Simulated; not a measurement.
# AlBH$_{4}$O$_{2}$···H$_{2}$: what the fields show

Input file:

```
crystal:
  periodic: [false, false, false]
  atoms:
    - { symbol: B, position_ang: [0.162077, 0.539896, -0.064126] }
    - { symbol: H, position_ang: [-0.297061, -1.19006, 1.534161] }
    - { symbol: O, position_ang: [1.274434, -0.051654, -0.563572] }
    - { symbol: H, position_ang: [1.085046, -0.634868, -1.305683] }
    - { symbol: H, position_ang: [-0.924766, 0.348077, -0.557307] }
    - { symbol: O, position_ang: [0.300923, 1.408068, 0.990806] }
    - { symbol: Al, position_ang: [0.91403, 2.525032, 2.108677] }
    - { symbol: H, position_ang: [0.976095, 2.062942, 3.611785] }
    - { symbol: H, position_ang: [1.331337, 3.952603, 1.592245] }
    - { symbol: H, position_ang: [-0.309115, -0.545636, 1.850515] }
basis:
  gaussian: { orbitals: def2-SVP }
hamiltonian:
  xc: cam_b3lyp
  dispersion: d4
relax:
  f_tol: 0.03
  max_steps: 50
output:
  orbitals: {}
```

Command:

```sh
dft run input.yaml --threads 4 --pin off --max-ram 5120MiB --backend cpu --events-out ev --progress --plain --runs-dir out
```

The fields are those of the run's last geometry, not of the input's.

Theory: RKS CAM-B3LYP-D4/def2-SVP.

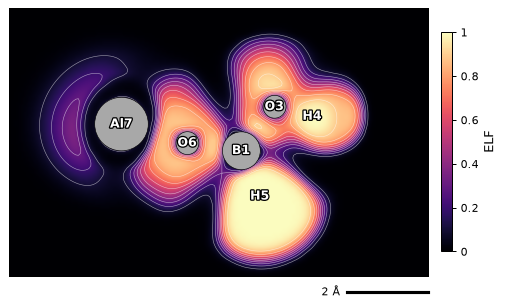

Figure 1. ELF on the plane of atoms O3, B1 and O6. Grey discs cover the atomic cores.

Read the bonding off the picture.

- The section cuts through B, O, H and Al sites.
- B–O (1.34 Å): the ELF peaks at about 0.90 between the atoms; a polar covalent bond.
- Al–O (1.70 Å): the ELF peaks at about 0.85 in the valence shell of O, 0.6 Å from its nucleus, and is about 0.35 at the midpoint.
- O–H (0.96 Å): the ELF climbs to about 1 towards the hydrogen, as it does in any bond to H (a covalent bond by its length).
- B–H (1.21 Å): the ELF climbs to about 1 towards the hydrogen; a covalent bond by its length.
- The ELF also peaks beside O6 and O3, away from the bonds: lone-pair regions.

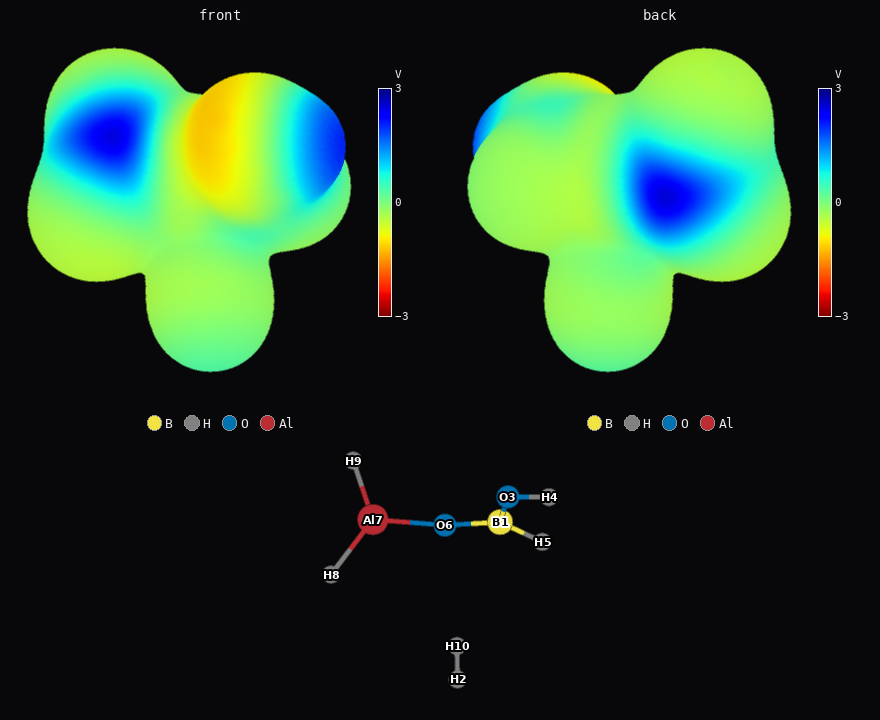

Figure 2. The electrostatic potential painted on the density surface at 0.001 e/bohr³, seen from the front and from behind; red is negative and blue positive. The bare structure is drawn below in the same view.

Which sites attract a positive test charge, and which a negative one?

A positive charge is drawn to the negative regions and a negative charge to the positive ones. The most negative region (about −1.2 V) lies over O3, the most positive (about +2.4 V) over Al7. O3 is a likely acceptor of a hydrogen bond.

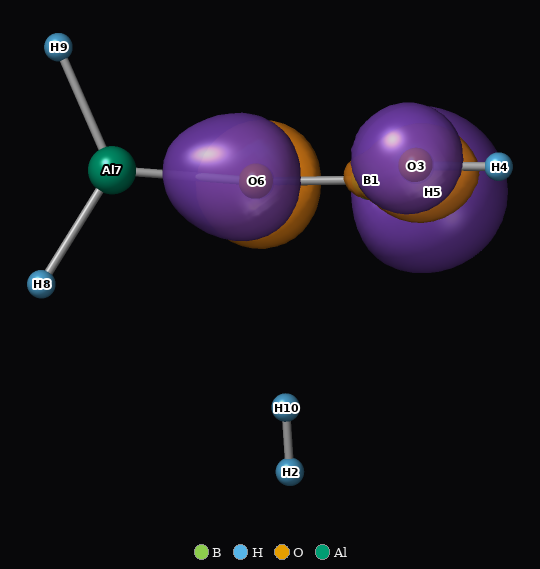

Figure 3. The HOMO−1 at ±0.15 Å⁻³ᐟ² (orange and purple are the two phases), seen at a tilt.

Describe this orbital and give its energy.

By Hirshfeld shares it lies mainly on O6 (about 35 %), H5 (about 25 %), B1 (about 20 %) and O3 (about 15 %). Its energy is −10.07 eV.

Timing: the CAM-B3LYP-D4/def2-SVP relaxation behind this (10 atoms in its input) took 37 s of wall time on 4 threads of Arm Neoverse V1, with a peak memory of 0.2 GiB. The host was shared, so the time is rough. The program was a development build.
